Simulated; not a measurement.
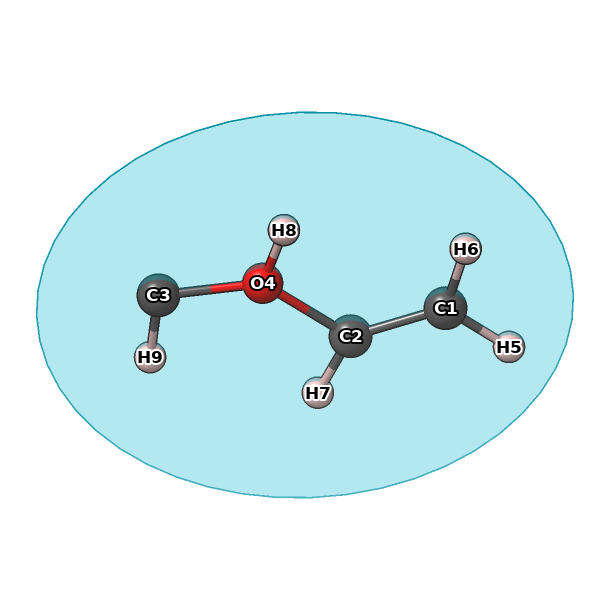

A disc through the centre of mass is drawn in. Atoms fade into the background with distance from the viewer. State: charge +1, singlet. The computed structure is the end point of a PBE0-D4/def2-TZVP optimisation. No frequency run is at hand to confirm it as a minimum.

### Is the plane of the disc a mirror plane of the structure?

Yes. The reflection leaves C1, C2, C3, O4, H5, H6, H7, H8, H9 in place. The point group is Cs.

Time and hardware: the PBE0-D4/def2-TZVP run behind this (9 atoms in its input) took 17 s (wall time) on 2 threads of Arm Neoverse V2. The host was shared, so the time is rough. The program was a development build.
